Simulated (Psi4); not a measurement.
C$_{2}$H$_{6}$B$_{2}$O$_{2}$: interaction calculation (part 1 of 2)

- system: C$_{2}$H$_{6}$B$_{2}$O$_{2}$
- method: TPSS/3-21G, RKS, dispersion D2 (Psi4 1.11)

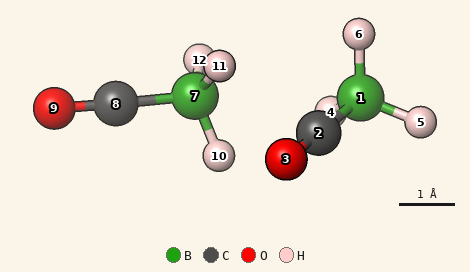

Figure 1. The structure as given in the input (ball-and-stick view, seen at a tilt; atoms are numbered from 1 in the order of the input).

### Input file (c2h6b2o2.in)
```
memory 1.6 GB

molecule {
  0 1
  B     -0.267820     0.395530    -0.192970
  C      0.482140    -0.749160     0.351570
  O      1.081050    -1.621230     0.782350
  H     -1.421210     0.151210    -0.065180
  H      0.052740     0.493160    -1.331590
  H      0.073090     1.330480     0.455820
  --
  0 1
  B     -1.139780    -0.939290     2.380920
  C     -1.323600    -1.769350     3.583620
  O     -1.477400    -2.393970     4.527530
  H     -1.266330    -1.651520     1.441210
  H     -0.049070    -0.477550     2.457740
  H     -1.988400    -0.110060     2.439990
  units angstrom
  symmetry c1
  no_reorient
  no_com
}

set globals {
  reference rks
}

energy_value, wavefunction = energy("tpss-d2/3-21G", bsse_type='cp', return_wfn=True)
```

Hardware: 1 thread of Intel Xeon @ 2.60GHz (Ice Lake), 24 GiB of memory available, shared host.

Launch command:
```bash
psi4 c2h6b2o2.in c2h6b2o2.out -n 1
```

### Log
```
Psi4 1.11 release

  //>>>>>>>>>>>>>>>>>>>>>>>>>>>>>>>>>>>//
  //   ManyBody Setup: N-Body Levels 2 //
  //<<<<<<<<<<<<<<<<<<<<<<<<<<<<<<<<<<<//

    Model chemistry "(auto)" (§A):          3
        Number of 1-body computations:      2 (nocp: 0, cp: 2, vmfc_compute: 0)
        Number of 2-body computations:      1 (nocp: 0, cp: 1, vmfc_compute: 0)

    -----------------------------------------------------------------------
                               Psi4 1.11 release

    h
    h
    h

    -----------------------------------------------------------------------

    Memory:     1.5 GiB
    Threads:    1
                ecpint, einsums, f̶o̶r̶t̶e̶, gauxc, gcp, g̶d̶m̶a̶, geometric, g̶p̶u̶_̶d̶f̶c̶c̶,
                i̶n̶t̶e̶g̶r̶a̶t̶o̶r̶x̶x̶, i̶p̶i̶, libefp, m̶d̶i̶, m̶p̶2̶d̶, m̶r̶c̶c̶, ooo,
                o̶p̶e̶n̶f̶e̶r̶m̶i̶o̶n̶p̶s̶i̶4̶, pcmsolver, p̶s̶i̶4̶f̶o̶c̶k̶c̶i̶, p̶s̶i̶x̶a̶s̶,
                p̶y̶e̶i̶n̶s̶u̶m̶s̶, r̶e̶s̶p̶, s̶i̶m̶i̶n̶t̶, s̶n̶s̶m̶p̶2̶,
                v̶2̶r̶d̶m̶_̶c̶a̶s̶s̶c̶f̶

   => Loading Basis Set <=

    Name: 3-21G
    Role: ORBITAL
    Keyword: BASIS

   => TPSS-D2: Empirical Dispersion <=

        s6 =       1.000000
    alpha6 =      20.000000
       sr6 =       1.100000

         ---------------------------------------------------------
                                   SCF
                              RKS Reference
                        1 Threads,   1525 MiB Core
         ---------------------------------------------------------

  ==> Geometry <==

    Molecular point group: c1
    Full point group: C1

    Geometry (in Bohr), charge = 0, multiplicity = 1:

       Center              X                  Y                   Z               Mass
    ------------   -----------------  -----------------  -----------------  -----------------
      Gh(B)          -0.506106450920     0.747443374402    -0.364660450430    11.009305360000
      Gh(C)           0.911112554128    -1.415707224148     0.664371013927    12.000000000000
      Gh(O)           2.042888427926    -3.063680686376     1.478427234252    15.994914619570
      Gh(H)          -2.685697666762     0.285745487430    -0.123172348857     1.007825032230
      Gh(H)           0.099664155857     0.931937336031    -2.516340411398     1.007825032230
      Gh(H)           0.138120082510     2.514242815399     0.861374962506     1.007825032230
         B           -2.153872043274    -1.775000852381     4.499286726625    11.009305360000
         C           -2.501241499656    -3.343586920079     6.772060337713    12.000000000000
         O           -2.791881377751    -4.523947652562     8.555791724794    15.994914619570
         H           -2.393016884451    -3.120920490716     2.723492189271     1.007825032230
         H           -0.092728860976    -0.902438711212     4.644455487583     1.007825032230
         H           -3.757531427860    -0.207983257368     4.610912848856     1.007825032230

  Running in c1 symmetry.

  Rotational constants: A =      0.22995  B =      0.02114  C =      0.01953 [cm^-1]
  Rotational constants: A =   6893.67333  B =    633.69017  C =    585.62502 [MHz]
  Nuclear repulsion =   57.083948390353086

  Charge       = 0
  Multiplicity = 1
  Electrons    = 22
  Nalpha       = 11
  Nbeta        = 11

  ==> Algorithm <==

  SCF Algorithm Type is DF.
  DIIS enabled.
  MOM disabled.
  Fractional occupation disabled.
  Guess Type is SAD.
  Energy threshold   = 1.00e-06
  Density threshold  = 1.00e-06
  Integral threshold = 1.00e-12

  ==> Primary Basis <==

  Basis Set: 3-21G
    Blend: 3-21G
    Number of shells: 42
    Number of basis functions: 66
    Number of Cartesian functions: 66
    Spherical Harmonics?: false
    Max angular momentum: 1

  ==> DFT Potential <==

   => LibXC <=

    Version 7.1.2

   => Composite Functional: TPSS-D2 <=

    TPSS Meta-GGA XC Functional

    Deriv               =              1
    GGA                 =           TRUE
    Meta                =           TRUE

    Exchange Hybrid     =          FALSE
    MP2 Hybrid          =          FALSE

   => Exchange Functionals <=

    1.0000   XC_MGGA_X_TPSS

   => Correlation Functionals <=

    1.0000   XC_MGGA_C_TPSS

   => LibXC Density Thresholds  <==

    XC_MGGA_C_TPSS:  1.00E-15
    XC_MGGA_X_TPSS:  1.00E-15

   => Molecular Quadrature <=

    Radial Scheme          =       TREUTLER
    Pruning Scheme         =           NONE
    Nuclear Scheme         =       TREUTLER

    Blocking Scheme        =         OCTREE
    BS radius alpha        =              1
    Pruning alpha          =              1
    Radial Points          =             75
    Spherical Points       =            302
    Total Points           =         254844
    Total Blocks           =           1931
    Max Points             =            256
    Max Functions          =             61
    Weights Tolerance      =       1.00E-15

   => Loading Basis Set <=

    Name: (3-21G AUX)
    Role: JKFIT
    Keyword: DF_BASIS_SCF

  ==> Integral Setup <==

  DFHelper Memory: AOs need 0.025 GiB; user supplied 0.241 GiB.
  SCF_SUBTYPE=INCORE selected. In-core MEM_DF algorithm will be used.
  Using in-core AOs.

  ==> MemDFJK: Density-Fitted J/K Matrices <==

    J tasked:                   Yes
    K tasked:                    No
    wK tasked:                   No
    Memory [MiB]:               246
    Algorithm:                 Core
    Schwarz Cutoff:           1E-12
    Mask sparsity (%):       7.3921
    Fitting Condition:        1E-10

   => Auxiliary Basis Set <=

  Basis Set: (3-21G AUX)
    Blend: DEF2-UNIVERSAL-JKFIT
    Number of shells: 186
    Number of basis functions: 662
    Number of Cartesian functions: 662
    Spherical Harmonics?: false
    Max angular momentum: 4

  Cached 100.0% of DFT collocation blocks in 0.877 [GiB].

  Minimum eigenvalue in the overlap matrix is 7.6116193030E-03.
  Reciprocal condition number of the overlap matrix is 1.6417148264E-03.
    Using symmetric orthogonalization.

  ==> Pre-Iterations <==

  SCF Guess: Superposition of Atomic Densities via on-the-fly atomic UHF (no occupation information).

   -------------------------
    Irrep   Nso     Nmo
   -------------------------
     A         66      66
   -------------------------
    Total      66      66
   -------------------------

  ==> Iterations <==

                           Total Energy        Delta E     RMS |[F,P]|

   @DF-RKS iter SAD:  -138.77312162681852   -1.38773e+02   0.00000e+00
   @DF-RKS iter   1:  -139.08057128655102   -3.07450e-01   6.98937e-03 DIIS/ADIIS
   @DF-RKS iter   2:  -138.90697129237037    1.73600e-01   1.02404e-02 DIIS/ADIIS
   @DF-RKS iter   3:  -139.16736272094508   -2.60391e-01   5.28808e-03 DIIS/ADIIS
   @DF-RKS iter   4:  -139.21286091171407   -4.54982e-02   2.29439e-03 DIIS/ADIIS
   @DF-RKS iter   5:  -139.22156197354883   -8.70106e-03   4.47044e-04 DIIS/ADIIS
   @DF-RKS iter   6:  -139.22214416176419   -5.82188e-04   1.69331e-05 DIIS
   @DF-RKS iter   7:  -139.22214486737948   -7.05615e-07   3.10019e-06 DIIS
   @DF-RKS iter   8:  -139.22214489124704   -2.38676e-08   1.69367e-07 DIIS
  Energy and wave function converged.

  ==> Post-Iterations <==

   Electrons on quadrature grid:
      Ntotal   =   21.9999773463 ; deviation = -2.265e-05

    Orbital Energies [Eh]
    ---------------------

    Doubly Occupied:

       1A    -18.944431     2A    -10.103552     3A     -6.510259
       4A     -1.147650     5A     -0.614700     6A     -0.500037
       7A     -0.464832     8A     -0.464749     9A     -0.366967
      10A     -0.308626    11A     -0.308204

    Virtual:

      12A     -0.081749    13A     -0.081263    14A      0.104153
      15A      0.152237    16A      0.175679    17A      0.198459
      18A      0.200702    19A      0.233086    20A      0.267275
      21A      0.272198    22A      0.357952    23A      0.400008
      24A      0.414632    25A      0.451275    26A      0.479188
      27A      0.508495    28A      0.538717    29A      0.560597
      30A      0.567547    31A      0.689208    32A      0.705633
      33A      0.734532    34A      0.768903    35A      0.848755
      36A      0.902377    37A      0.970284    38A      1.045378
      39A      1.121990    40A      1.164998    41A      1.202472
      42A      1.225334    43A      1.247409    44A      1.392626
      45A      1.406682    46A      1.450249    47A      1.566072
      48A      1.718153    49A      1.751717    50A      1.876856
      51A      2.215606    52A      2.541392    53A      2.679456
      54A      2.691275    55A      2.752681    56A      3.230825
      57A      3.232953    58A      3.306416    59A      3.746347
      60A      4.992814    61A      6.513293    62A      6.561357
      63A      6.701262    64A     12.164690    65A     18.087843
      66A     33.855478

    Final Occupation by Irrep:
              A
    DOCC [    11 ]
    NA   [    11 ]
    NB   [    11 ]

  @DF-RKS Final Energy:  -139.22214489124704

   => Energetics <=

    Nuclear Repulsion Energy =             57.0839483903530862
    One-Electron Energy =                -300.0545125903263965
    Two-Electron Energy =                 122.8335209286643988
    DFT Exchange-Correlation Energy =     -19.0828292903148551
    Empirical Dispersion Energy =          -0.0022723296232689
    VV10 Nonlocal Energy =                  0.0000000000000000
    Total Energy =                       -139.2221448912470407

Computation Completed

Properties will be evaluated at   0.000000,   0.000000,   0.000000 [a0]

Properties computed using the SCF density matrix

 Multipole Moments:

 ------------------------------------------------------------------------------------
     Multipole            Electronic (a.u.)      Nuclear  (a.u.)        Total (a.u.)
 ------------------------------------------------------------------------------------

 L = 1.  Multiply by 2.5417464519 to convert [e a0] to [Debye]
 Dipole X            :         54.2845779          -54.3551374           -0.0705595
 Dipole Y            :         69.0373747          -69.3594495           -0.3220748
 Dipole Z            :       -143.0934592          143.5539900            0.4605308
 Magnitude           :                                                    0.5663916

 ------------------------------------------------------------------------------------

	total time  =         12 seconds =       0.20 minutes

    Psi4 run time: 0:00:12.35

    -----------------------------------------------------------------------
                               Psi4 1.11 release

    h
    h
    h

    -----------------------------------------------------------------------
```

Cost: the Psi4 run behind this (12 atoms in its input) needed 41 s on one thread of Intel Xeon at 2.6 GHz (Ice Lake). The machine was shared with other jobs, which can slow a run.
